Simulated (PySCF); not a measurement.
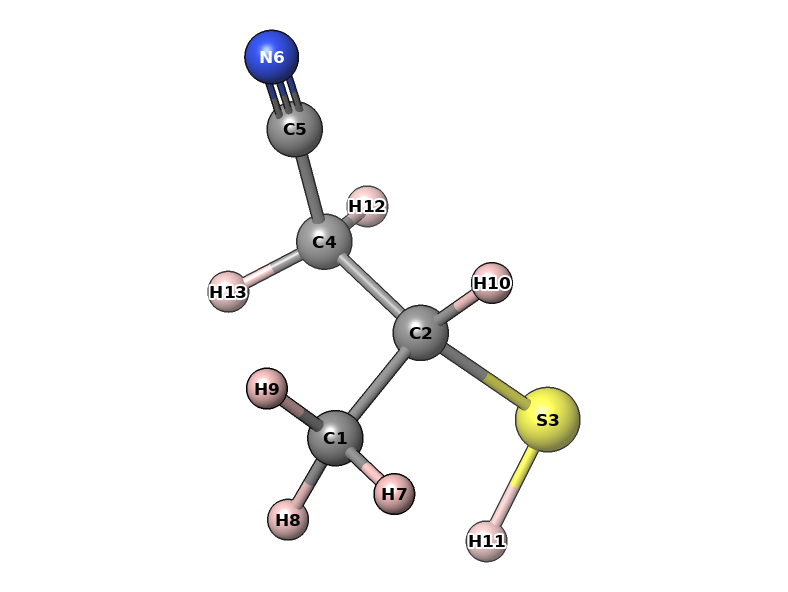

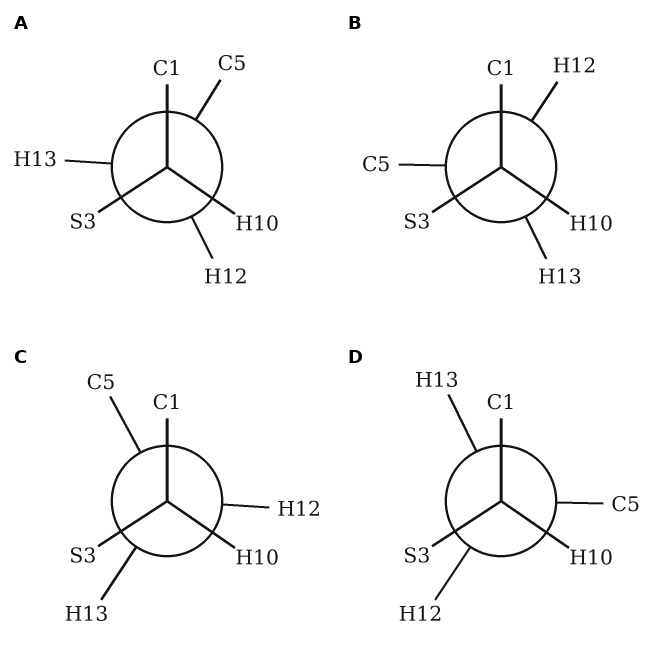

Distant atoms are faded towards the background colour. Bonds that would overlap in a projection are set slightly apart. Geometry: a frame of a GFN2-xTB molecular-dynamics simulation, not a minimum.

Q: Which Newman projection shows the view along C2–C4, with C2 in front?

A: D. The torsion angle S3–C2–C4–C5 is −145°, anticlinal.

Time and hardware: the PBE0/pcSseg-1 NMR shielding run behind this (13 atoms in its input) took 36 s on one thread (processor not recorded).
